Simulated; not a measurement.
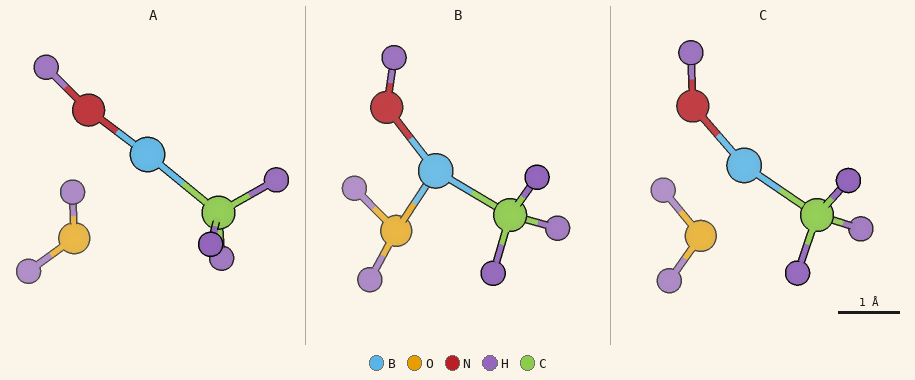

Three geometries of CH$_{6}$BNO: a saddle point and the two minima that it joins, in shuffled order. Style: ball-and-stick. Shown at a tilt. Sticks join atoms that are closer than about 1.2 times the sum of their covalent radii (a little more with hydrogen).

Stationary points at PBE0-D4/def2-TZVP, single-point energies with CAM-B3LYP-D4, wB97X-V, PBE-D4, CCSD(T)/CBS, SPW92 (LDA), CCSD(T) (def2-TZVPP where no basis is named). The energies are electronic, without zero-point or thermal terms, and both ends are the minima reached downhill from the saddle, with any fragments still in contact. CCSD(T)/CBS stands for a frozen-core estimate: MP2 correlation extrapolated from def2-TZVPP and def2-QZVPP, CCSD(T) minus MP2 from the smaller set.

Q: Which frame is the transition state, what reaction does it lead through, and what barrier is to be expected?

A: Frame C is the saddle point. Counted by bonded pieces, B holds CH₆BNO and A holds CH₄BN + H₂O. A bond breaks: B–O (1.72 → 1.97 → 3.16 Å). The saddle has one imaginary mode, 222i cm⁻¹. With CAM-B3LYP-D4 the barrier is −0.2 kcal/mol from B and 8.9 kcal/mol from A, and A lies 9.1 kcal/mol below B. On these geometries this level puts the saddle below one end, so it has no barrier in that direction.

| level | barrier from B (kcal/mol) | barrier from A (kcal/mol) | A less B (kcal/mol) |
| --- | --- | --- | --- |
| CAM-B3LYP-D4 | −0.2 | 8.9 | −9.1 |
| wB97X-V | 0.1 | 8.1 | −8.0 |
| PBE-D4 | −0.1 | 6.7 | −6.8 |
| CCSD(T)/CBS | 0.1 | 9.6 | −9.5 |
| SPW92 (LDA) | 2.0 | 2.7 | −0.7 |
| CCSD(T) | 0.3 | 9.1 | −8.8 |

Against CCSD(T)/CBS, wB97X-V comes closest on the barrier from B (+0.0 kcal/mol) and SPW92 (LDA) misses most (+2.0 kcal/mol).

Run times: 18 of the runs behind this (inputs of 10 atoms) needed 0.75 to 67 s of wall time each (median 3.1 s), on 4 threads (processor not recorded). For example: PBE-D4/def2-TZVPP (3 runs), 1.1 to 1.2 s each; CAM-B3LYP-D4/def2-TZVPP (3 runs), 1.8 to 2 s each; wB97X-V/def2-TZVPP (3 runs), 4.3 to 4.5 s each; CCSD(T)/def2-TZVPP (3 runs), 46 to 47 s each; PBE0-D4/def2-TZVP vibrational analysis (3 runs), 64 to 67 s each. This isn't a like-for-like benchmark. The program was a development build.
